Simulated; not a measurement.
Run report: Gd2SeO2, single-point calculation

Gd2SeO2 (P-3m1, 5 atoms in the cell), computed with DFT PBE+U, scalar-relativistic, plane waves, PAW, Ueff = 6 eV on Gd f, spin-polarised.

It belongs to a series of runs on one base structure; here: coarse mesh, to find the state of the open shells. Figures and captions count atoms from 1; the log counts them from 0 in places.

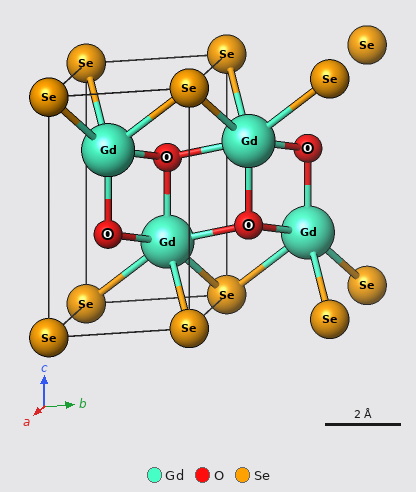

Fig. 1: The structure as given in the input (ball-and-stick view of the cell of the calculation, repeated 1 × 2 × 1, seen slightly off an axis). An atom can appear more than once, as a periodic image. Near neighbours in the periodic cell (some may lie outside the picture): Gd has 4 O at 2.34 Å and 3 Se at 2.94 Å; O has 4 Gd at 2.34 Å; Se has 6 Gd at 2.94 Å.

### Results in brief

```csv
quantity,value
outcome,converged
space group (tolerance 0.01 Å),P-3m1 (164)
electrons treated,64
free energy,−25278.1425 eV
Fermi energy,13.127 eV
gap on the k-point mesh,2.94 eV
net moment of the cell,0.00 μB
integrated absolute moment,14.22 μB
pressure,2.67 GPa
largest force (length of the vector),1.060 eV/Å
hardware,"8 threads of Arm Neoverse V1, 24 GiB of memory available, shared host"
wall time,2.5 s (CPU time 14 s)
peak memory,0.56 GiB
```

DFT+U on an f shell has many self-consistent states, and spin–orbit coupling is left out here.

### Input
```yaml
crystal:
  lattice:
    - [3.9227248975, 0.0, 0.0]
    - [-1.9613624487, 3.3971794132, 0.0]
    - [0.0, 0.0, 6.681349389]
  atoms:
    - { symbol: Gd, position: [0.3333333333, 0.6666666667, 0.28], spin: 7.0 }
    - { symbol: Gd, position: [0.6666666667, 0.3333333333, 0.72], spin: -7.0 }
    - { symbol: O, position: [0.3333333333, 0.6666666667, 0.63] }
    - { symbol: O, position: [0.6666666667, 0.3333333333, 0.37] }
    - { symbol: Se, position: [0.0, 0.0, 0.0] }
basis:
  ecutwfc: 420
  ecutrho_ratio: 4
kpoints:
  mp_grid: { grid: [4, 4, 2] }
hamiltonian:
  xc: pbe
  hubbard: { sites: [{ species: Gd, l: f, u_eff: 6.0 }] }
scf:
  occupations: { method: gaussian, width: 0.05 }
output:
  forces: true
  stress: true
  eigenvalues: true
  populations: true
  hubbard: { sites: [{ species: Gd, l: f }] }
magnetization:
  spin_polarized: true
```

Launched with:
```bash
dft run input.yaml --threads 8 --pin off --max-ram 12288MiB --backend cpu --events-out ev --progress --plain --runs-dir out
```

### What the program printed
```
Gd: projections on atomic orbitals take those of the free atom [Kr 4d10] 4f7 5s2 5p6 5d1 6s2, of charge +0.00 (hamiltonian.pseudopotentials.projection_atoms); the dataset's partial waves leave at most 2.5e-4 of an orbital's norm unspanned inside its sphere
O: projections on atomic orbitals take those of the free atom [He] 2s2 2p4, of charge +0.00 (hamiltonian.pseudopotentials.projection_atoms); the dataset's partial waves leave at most 1.9e-8 of an orbital's norm unspanned inside its sphere
Se: projections on atomic orbitals take those of the free atom [Ar] 3d10 4s2 4p4, of charge +0.00 (hamiltonian.pseudopotentials.projection_atoms); the dataset's partial waves leave at most 2.3e-6 of an orbital's norm unspanned inside its sphere
Engine: dft, aarch64-unknown-linux-gnu
Pseudopotentials: kind: paw
Pseudopotential: Gd, paw, valence charge 18, recommended cutoff 420 eV (normal), Gd.paw
Pseudopotential: O, paw, valence charge 6, recommended cutoff 420 eV (normal), O.paw
Pseudopotential: Se, paw, valence charge 16, recommended cutoff 420 eV (normal), Se.paw
Functional definition: PBE
  parameter kappa = 0.804
  parameter beta = 0.06672455060314922
  exchange = pbe_x(kappa = kappa, mu = beta*pi^2/3)
  correlation = pbe_c(beta = beta)
Crystal: 5 atoms, lattice volume = 89.037 Å³
Basis set: ecut = 420 eV, 1763 PW (Γ), exchange–correlation on 54×54×90 points (8 copies of the dense FFT grid, shifted against one another)
Bands: 47, of which v1, the nominal top of the filled ones, is band 32 counted from 1 (31 counted from 0)
Symmetry: 6 space group operations
Space group: P3m1 (ITA 156), of the structure as read, at distance tolerance 4.5e-5 Å
Magnetic group: BNS 164.87 (UNI 1317), of the structure as read, at distance tolerance 4.5e-5 Å
k-points: 8 of 32 (time reversal used)
Non-local potential: Gd, projectors of the file, l = 0: 3, l = 1: 2, l = 2: 2, l = 3: 3
Non-local potential: O, projectors of the file, l = 0: 2, l = 1: 2, l = 2: 1
Non-local potential: Se, projectors of the file, l = 0: 2, l = 1: 2, l = 2: 3, l = 3: 1
PAW form: soft (Blöchl's): semilocal exchange-correlation on the pseudo side does not see the compensation charge
PAW one-centre angular grid: Gd, 590 points (default); XC on 64 Gauss nodes
PAW one-centre angular grid: O, 110 points (default); XC on 64 Gauss nodes
PAW one-centre angular grid: Se, 590 points (default); XC on 64 Gauss nodes
Initial density: superposition of atomic densities (chi_scale 0.1, normalization cell, long waves kept (reshape's long-wave potential 0.19 eV rms))
Starting moments: Σ|m| = 14 μB on 2 of 5 sites
Starting magnetic order: antiferromagnet; an inversion exchanges its spin sublattices: spin-degenerate at every k-point
Initial wavefunctions: pseudopotential atomic-orbital guess
Functional: x = pbe(κ = 0.804, μ = 0.2195149727645171), c = pbe(β = 0.06672455060314922)
SCF iter   1: F=—  HF=-25277.792469 eV  |F-HF|=—  |Δ(HF+E_count)|=         —  Δρ=4.62e-2 (↑4.62e-2 ↓4.62e-2)  dr2=4.44e0  dr2_m=6.80e-1  M=0.000 μB ∫|m|=14.060 μB  β_m=0.30  ethr=3.10e-3  ⟨swp⟩=5.8  Hψ=2688  notcnv=0
Mixer restart at iter 1: flushing history
preconditioner: auto → Resta (q_TF=auto, 2.582 Å⁻¹)  ε∞=5.2  [insulator: Δε(μ)=1.556 eV  Ē_g=13.551 eV  σ=0.050 eV  W_gap=1.00  n_scr=22 (ndim 8)  ℏωp=27.8 eV  f_vac=0.000  D(μ)=0.00/eV (n_scr^D=0)  ε∞_Penn≈5.2]
spin=Collinear: Resta preconditioning applied to the charge; magnetization (m = ρ↑ − ρ↓) channel mixes plain (no charge-response kernel on spin).
SCF iter   2: F=—  HF=-25277.255660 eV  |F-HF|=—  |Δ(HF+E_count)|=   5.37e-1  Δρ=2.90e-2 (↑2.90e-2 ↓2.90e-2)  dr2=1.01e0  dr2_m=4.29e-1  M=0.000 μB ∫|m|=14.115 μB  β_m=0.48  ethr=3.10e-3  ⟨swp⟩=2.5  Hψ=1154  notcnv=0  defer=122
SCF iter   3: F=—  HF=-25277.895345 eV  |F-HF|=—  |Δ(HF+E_count)|=   6.40e-1  Δρ=1.44e-2 (↑1.44e-2 ↓1.44e-2)  dr2=3.13e-1  dr2_m=9.19e-2  M=0.000 μB ∫|m|=14.184 μB  β_m=0.60  ethr=1.58e-3  ⟨swp⟩=3.4  Hψ=1392  notcnv=0  defer=122
SCF iter   4: F=—  HF=-25278.136627 eV  |F-HF|=—  |Δ(HF+E_count)|=   2.41e-1  Δρ=2.86e-3 (↑2.86e-3 ↓2.86e-3)  dr2=2.09e-2  dr2_m=2.94e-3  M=0.000 μB ∫|m|=14.216 μB  β_m=0.72  ethr=4.89e-4  ⟨swp⟩=3.0  Hψ=1427  notcnv=0  defer=122
SCF iter   5: F=—  HF=-25278.139842 eV  |F-HF|=—  |Δ(HF+E_count)|=   3.21e-3  Δρ=1.10e-3 (↑1.10e-3 ↓1.10e-3)  dr2=8.15e-3  dr2_m=1.04e-5  M=0.000 μB ∫|m|=14.216 μB  β_m=0.85  ethr=3.27e-5  ⟨swp⟩=2.8  Hψ=1536  notcnv=0  defer=124
SCF iter   6: F=—  HF=-25278.142167 eV  |F-HF|=—  |Δ(HF+E_count)|=   2.33e-3  Δρ=6.54e-4 (↑6.52e-4 ↓6.54e-4)  dr2=1.87e-3  dr2_m=3.48e-5  M=0.000 μB ∫|m|=14.220 μB  β_m=0.74  ethr=1.27e-5  ⟨swp⟩=2.1  Hψ=1382  notcnv=0  defer=124
SCF iter   7: F=—  HF=-25278.142158 eV  |F-HF|=—  |Δ(HF+E_count)|=   9.30e-6  Δρ=2.89e-4 (↑2.88e-4 ↓2.89e-4)  dr2=2.19e-4  dr2_m=1.36e-5  M=0.000 μB ∫|m|=14.221 μB  β_m=0.87  ethr=2.92e-6  ⟨swp⟩=2.0  Hψ=1380  notcnv=0  defer=124
SCF iter   8: F=—  HF=-25278.142473 eV  |F-HF|=—  |Δ(HF+E_count)|=   3.15e-4  Δρ=9.66e-5 (↑9.66e-5 ↓9.31e-5)  dr2=2.54e-5  dr2_m=1.85e-6  M=0.000 μB ∫|m|=14.221 μB  β_m=0.90  ethr=3.42e-7  ⟨swp⟩=2.5  Hψ=1247  notcnv=0  defer=124
SCF iter   9: F=—  HF=-25278.142486 eV  |F-HF|=—  |Δ(HF+E_count)|=   1.34e-5  Δρ=3.99e-5 (↑3.54e-5 ↓3.99e-5)  dr2=3.78e-6  dr2_m=2.14e-7  M=0.000 μB ∫|m|=14.220 μB  β_m=0.89  ethr=3.97e-8  ⟨swp⟩=2.0  Hψ=1262  notcnv=0  defer=124
SCF iter  10: F=—  HF=-25278.142487 eV  |F-HF|=—  |Δ(HF+E_count)|=   1.01e-6  Δρ=2.41e-5 (↑2.41e-5 ↓2.09e-5)  dr2=1.56e-6  dr2_m=1.78e-8  M=0.000 μB ∫|m|=14.220 μB  β_m=0.82  ethr=5.90e-9  ⟨swp⟩=2.0  Hψ=1264  notcnv=0  defer=124
SCF iter  11: F=—  HF=-25278.142488 eV  |F-HF|=—  |Δ(HF+E_count)|=   2.70e-7  Δρ=1.03e-5 (↑9.06e-6 ↓1.03e-5)  dr2=2.78e-7  dr2_m=1.43e-9  M=0.000 μB ∫|m|=14.220 μB  β_m=0.71  ethr=2.44e-9  ⟨swp⟩=2.0  Hψ=1056  notcnv=0  defer=124
SCF iter  12: F=-25278.142488 eV  HF=-25278.142488 eV  |F-HF|=1.33e-8  |Δ(HF+E_count)|=   1.38e-8  Δρ=1.82e-6 (↑1.82e-6 ↓1.72e-6)  dr2=1.05e-8  dr2_m=1.22e-10  M=0.000 μB ∫|m|=14.220 μB  ethr=1.56e-10  ⟨swp⟩=10.1  Hψ=4317  notcnv=0
SCF 1 converged in 12 iterations: F = -25278.142488 eV  dr2 = 1.05e-8
  greatest PAW one-centre occupation: 1.000 electrons in one spin orbital (limit 2), on the Se atom at site 4 (counted from 0), in its partial waves of l = 2
```

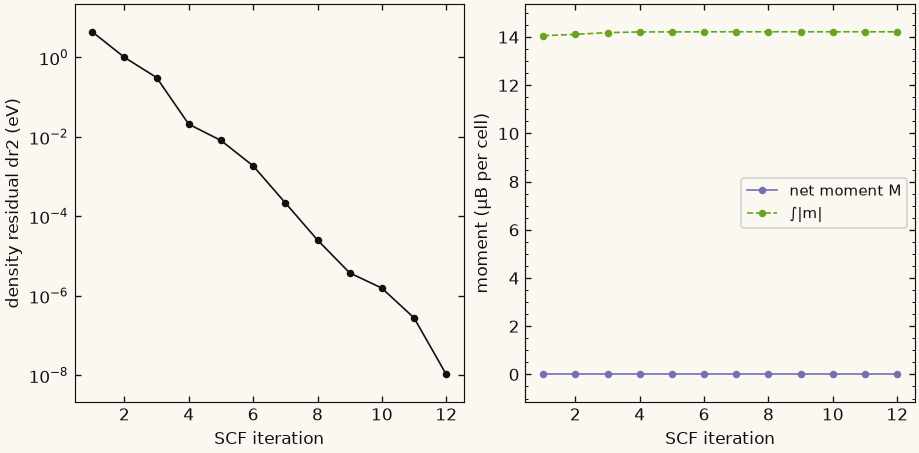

Fig. 2: Convergence of the self-consistent field: density residual dr2 and magnetic moment against the SCF iteration. The residual falls at every step. The net moment stays at 0.0 μB per cell.

```
SCF converged after 12 iterations
Magnetization: 0.0000 μB (32.0000 up, 32.0000 down)
Absolute magnetization: 14.2217 μB (∫|ρ↑−ρ↓|, with the PAW one-centre terms)
Spin contamination: 7.0182 ħ² per cell (⟨S²⟩ above its minimum at these occupations)
Per-site moments (μB) at R_I (Å): [(6.873191273299938, 0.964619818036875), (-6.873191291847877, 0.9646198180368748), (0.01883200026903581, 0.964619818036875), (-0.018831887234278127, 0.9646198180368748), (-1.6657851936624897e-8, 1.211730005676246)]
Free energy (F): -25278.142488 eV
Harris-Foulkes:  -25278.142488 eV  (|F-HF|=1.33e-8)
Internal energy: -25278.142488 eV  (E = F + TS)
E sigma→0 (E₀):  -25278.142488 eV
Fermi energy:    13.127229 eV
--- Per-component energies (eV) ---
  E_band       = -337.775416
  E_kinetic    = 1282.718448
  E_local      = -6670.054829  (includes V_loc(G=0)·N_el)
  E_nonlocal   = 70.099507
  E_hartree    = 2937.739720
  E_xc         = -725.195172
  E_vxc        = -801.270311  (∫ρ·V_xc dr)
  E_hubbard    = 0.294877  (on-site DFT+U / exact-exchange correction)
  E_vhub       = -41.652250  (the Hubbard potential's part of the band-sum identity)
  E_paw        = -15121.498878  (= ΣΔE_a)
  E_vpaw       = -53.101770  (= ΣTr[D̂ρ^β])
  E_aug_tail   = 0.004334  (compensation charges beyond the density's cutoff)
  E_ewald      = -7052.250495
  E_smearing   = -0.000000  (= −TS)
  E_closure    = -0.000000  (closes the sum)
  Σ components = -25278.142488   (vs F -25278.142488, Δ=0.00e0)
--- Forces (eV/Å), atoms counted from 1 ---
  atom   1  Gd    -0.00000000    -0.00000000     1.05950504
  atom   2  Gd     0.00000000     0.00000000    -1.05950638
  atom   3  O     -0.00000000    -0.00000000    -0.00571559
  atom   4  O      0.00000000     0.00000000     0.00571652
  atom   5  Se     0.00000000     0.00000000     0.00000116
  max |Σ_I F_I| component: 7.51e-7 eV/Å
--- Stress (GPa, compression-positive) ---
        1.569804       0.000000      -0.000000
        0.000000       1.569804       0.000000
       -0.000000       0.000000       4.879813
  P = ⅓ Tr σ = 2.6731 GPa (26.731 kbar)
--- Band table (eV; the first three rows and the last of 16) ---
  k-point 0 ↑: bands = ["-34.1841", "-34.1841", "-34.1814", "-34.1692", "-34.1692", "-32.0190", "-28.9475", "-9.7142", "-9.3209", "-9.3209", "-7.5644", "-7.0860", "-7.0860", "-4.8565", "-4.6451", "0.1228", "5.3075", "5.3075", "5.3087", "5.3584", "5.3584", "5.3807", "5.4041", "8.4472", "8.4472", "8.5259", "8.6376", "8.7866", "8.7866", "11.3094", "11.5499", "11.5499", "14.5950", "15.5772", "15.5772", "16.0699", "16.6080", "16.6080", "16.6206", "16.6206", "16.7026", "16.7070", "16.8347", "17.6088", "17.6088", "17.8085", "18.5023"]
  k-point 1 ↑: bands = ["-34.1841", "-34.1841", "-34.1814", "-34.1692", "-34.1692", "-32.0190", "-28.9475", "-9.6924", "-9.3209", "-9.3209", "-7.6404", "-7.0860", "-7.0860", "-4.8567", "-4.5234", "-0.0057", "5.3085", "5.3085", "5.3174", "5.3607", "5.3607", "5.3935", "5.4041", "8.1320", "8.2390", "8.2390", "8.9797", "8.9797", "9.9558", "10.1035", "11.6589", "11.6589", "15.0515", "15.8679", "15.8679", "16.2402", "16.5195", "16.5195", "16.7026", "16.7689", "16.7689", "16.8177", "16.9494", "16.9494", "17.0926", "18.1302", "18.3071"]
  k-point 2 ↑: bands = ["-34.1844", "-34.1841", "-34.1813", "-34.1692", "-34.1689", "-32.0098", "-28.9346", "-9.7351", "-9.5759", "-9.3620", "-7.6930", "-7.4418", "-7.1401", "-4.4517", "-4.2169", "0.1947", "5.2986", "5.3207", "5.3236", "5.3494", "5.3524", "5.3732", "5.3933", "7.7539", "8.6262", "8.6640", "9.0444", "9.3705", "9.6929", "9.8700", "10.9397", "11.0238", "15.0857", "15.9222", "16.3033", "16.5569", "16.5902", "16.6487", "16.6807", "16.7190", "16.8428", "16.8804", "17.2919", "17.4128", "17.7906", "17.9508", "18.5048"]
  k-point 7 ↓: bands = ["-34.1845", "-34.1842", "-34.1812", "-34.1691", "-34.1688", "-32.0005", "-28.9217", "-9.8947", "-9.6006", "-9.4860", "-7.9515", "-7.3979", "-7.3144", "-4.1558", "-3.8757", "0.3472", "5.2708", "5.3167", "5.3412", "5.3496", "5.3632", "5.3677", "5.3823", "7.9315", "8.2541", "8.6905", "8.8546", "9.2989", "10.1860", "10.2383", "10.5879", "10.7508", "15.2809", "15.7879", "16.3421", "16.5953", "16.6389", "16.6818", "16.6873", "16.7242", "16.7631", "17.0376", "17.2674", "17.8164", "18.0348", "18.5305", "18.7255"]
Occupation matrices written to [file]
--- Löwdin populations: 5 sites ---
  site symbol       q [e]    m [muB]
     0     Gd     17.1303     7.0565
     1     Gd     17.1303    -7.0565
     2      O      6.6323     0.0176
     3      O      6.6323    -0.0176
     4     Se     16.3739    -0.0000
  spilling = 0.001575 (of n_electrons = 64.000000)
--- Occupation matrices: 2 shells (run DFT+U table (all-electron-ortho-atomic); ε = 4.19e-4) ---
  Gd0 f_4F: site group C3v (3m)
  Gd0 f_4F up     Tr n = 6.9954  λ = 0.998 0.999 0.999 0.999 1.000 1.000 1.000  [y(3x2-y2) 0.64 A1(1.00) | 6× xz2 0.17 E(0.67)]
  Gd0 f_4F dn     Tr n = 0.0449  λ = 0.005 0.005 0.005 0.005 0.006 0.006 0.012  [4× x(x2-3y2) 0.25 E(0.50) | 2× xz2 0.27 E(1.00) | z3 0.52 A1(1.00)]
  Gd1 f_4F: site group C3v (3m)
  Gd1 f_4F up     Tr n = 0.0449  λ = 0.005 0.005 0.005 0.005 0.006 0.006 0.012  [4× x(x2-3y2) 0.25 E(0.50) | 2× xz2 0.27 E(1.00) | z3 0.52 A1(1.00)]
  Gd1 f_4F dn     Tr n = 6.9954  λ = 0.998 0.999 0.999 0.999 1.000 1.000 1.000  [y(3x2-y2) 0.64 A1(1.00) | 6× xz2 0.17 E(0.67)]
  Tr n, λ and their labels are of the run-group-symmetrised matrices; stabiliser: 12 of 24 elements of G0×{1,Θ} (closed), max defect 3.2e-8 at τ = 8.9e-5
```

### File populations.tsv
```
# site	symbol	l	j	q_up	q_dn
# orbitals = lowdin
# n_electrons = 64.000000
# spilling = 0.001575
# projection_atom_Gd: [Kr 4d10] 4f7 5s2 5p6 5d1 6s2
# projection_atom_O: [He] 2s2 2p4
# projection_atom_Se: [Ar] 3d10 4s2 4p4
0	Gd	0_5S	-	0.984338	0.986482
0	Gd	0_6S	-	0.192890	0.179656
0	Gd	1_5P	-	2.989758	2.986053
0	Gd	2_5D	-	0.929647	0.827446
0	Gd	3_4F	-	6.996789	0.057274
1	Gd	0_5S	-	0.986482	0.984338
1	Gd	0_6S	-	0.179656	0.192890
1	Gd	1_5P	-	2.986053	2.989758
1	Gd	2_5D	-	0.827446	0.929648
1	Gd	3_4F	-	0.057274	6.996788
2	O	0_2S	-	0.852529	0.851372
2	O	1_2P	-	2.472448	2.455959
3	O	0_2S	-	0.851372	0.852529
3	O	1_2P	-	2.455961	2.472451
4	Se	0_4S	-	0.831362	0.831362
4	Se	1_4P	-	2.355695	2.355695
4	Se	2_3D	-	4.999911	4.999911
```

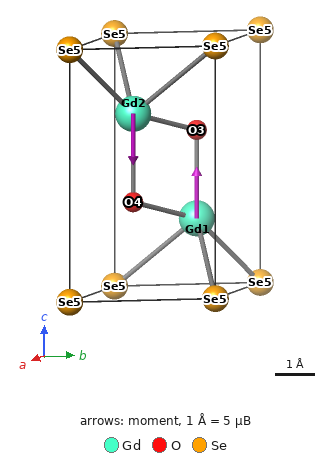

Fig. 3: Magnetic moments of the sites as pink arrows (ball-and-stick view of the cell of the calculation, seen slightly off an axis; atoms are numbered from 1 in the order of the input); small moments hardly show. The run is collinear, so the axis drawn is arbitrary. Site moments: Gd2 (−6.87 μB); Gd1 (6.87 μB). They are counted near the atoms and needn't add up to the moment of the cell.

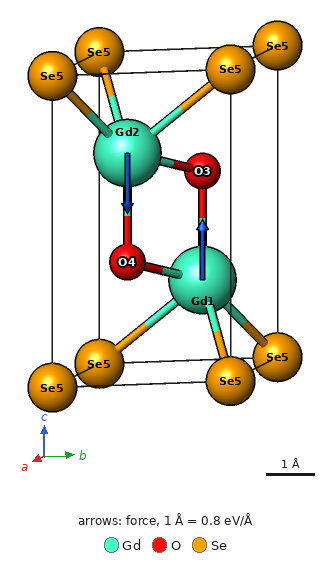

Fig. 4: Forces on the atoms as blue arrows (ball-and-stick view of the cell of the calculation, seen slightly off an axis; atoms are numbered from 1 in the order of the input); the smallest are left out. The largest act on Gd1, Gd2 (1.06 eV/Å). The geometry is not a stationary point of this energy.
